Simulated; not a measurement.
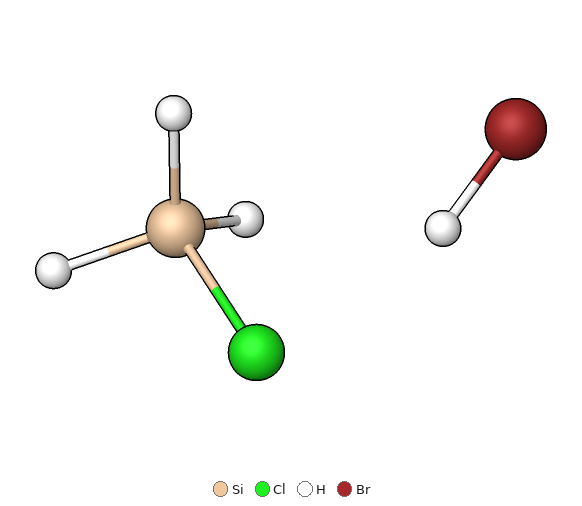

Harmonic vibrations computed with RKS PBE0-D4/def2-TZVP at a stationary point of the same level.

Question: Minimum or transition state?

Answer: A minimum: no imaginary frequency, and the lowest mode lies at 34 cm⁻¹.

Question: List the wavenumbers.

Answer: 15 modes: 34, 60, 69, 202, 256, 536, 652, 652, 936, 942, 945, 2254, 2269, 2274, 2585 cm⁻¹.

The PBE0-D4/def2-TZVP vibrational analysis behind this (7 atoms in its input) took 53 s (wall time) on 4 threads of Arm Neoverse V2. The host was shared, so the time is rough. The program was a development build.
